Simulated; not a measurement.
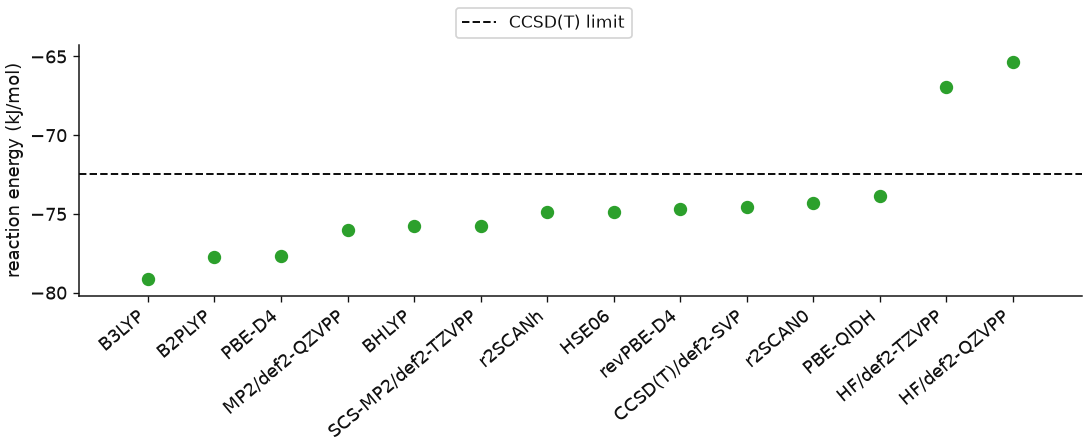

Electronic reaction energy of CH₃F₃Sn ([CH3][Sn]([F])([F])[F]) + CH₃ClGe ([CH3][Ge][Cl]) [singlet] → C₂H₆F₂Sn ([CH3][Sn]([CH3])([F])[F]) + GeClF ([F][Ge][Cl]) [singlet] (SMILES in brackets) at several levels (functionals in def2-TZVPP unless a basis is named), isolated molecules at PBE0-D4 triple-zeta geometries, minima by their frequencies, no zero-point or thermal terms. The line is frozen-core CCSD(T) at the basis limit (MP2 extrapolated from triple and quadruple zeta, plus CCSD(T) less MP2 in a smaller set). B2PLYP and PBE-QIDH hold a correlation term that converges slowly with the basis, so part of the distance to the limit is basis error. No dispersion term is added to B3LYP, B2PLYP, BHLYP, r2SCANh, HSE06, r2SCAN0 and PBE-QIDH. The distance of MP2/def2-QZVPP, SCS-MP2/def2-TZVPP and CCSD(T)/def2-SVP to the limit includes basis error. Core potentials past Kr.

What range do the values span, the line included?

From −79.1 kJ/mol (B3LYP) to −65.4 kJ/mol (HF/def2-QZVPP).

Which level comes closest to the line (CCSD(T) limit), and which misses most?

Closest PBE-QIDH (−73.9 kJ/mol), against −72.5 kJ/mol; farthest HF/def2-QZVPP (−65.4 kJ/mol).

Caveats: no scalar relativity up to krypton; outer-core shells are correlated without core-valence functions, which makes the correlated values less sure; spin-orbit coupling is left out, and with Sn it can shift these values.
